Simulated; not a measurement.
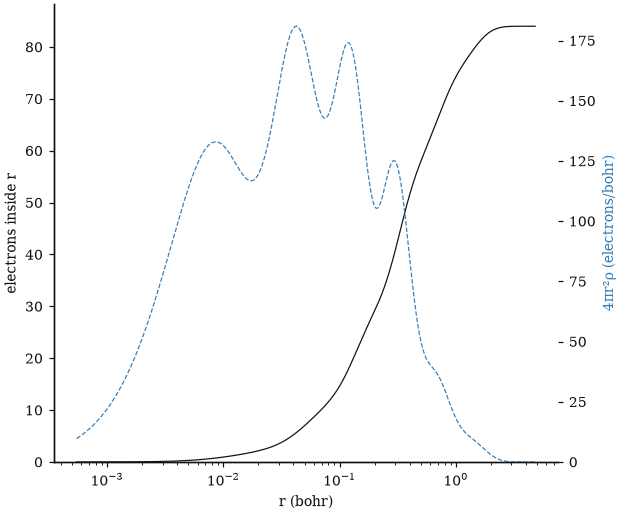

System: U⁸⁺ (Z = 92, 84 electrons), configuration [Xe] 4f14 5d9 6s2 6p5 (high spin). Theory: scalar-relativistic Kohn-Sham, r2SCAN, spin-polarised, spherical densities, finite nucleus (computed with the in-house radial solver).

The plot shows the number of electrons inside radius r (solid) and the radial density 4πr²ρ (dashed).

### Read the plot.

The count levels off at 84 electrons. Half of them lie within 0.310 bohr, 90 % within 1.08 bohr and 99 % within 2.05 bohr. The radial density has minima at 0.0173, 0.0749 and 0.209 bohr, where the count stands at 1.8, 10.9 and 30.1; these part the shells that the density resolves.

The run behind this took 0.39 s (wall time) on one thread (processor not recorded).
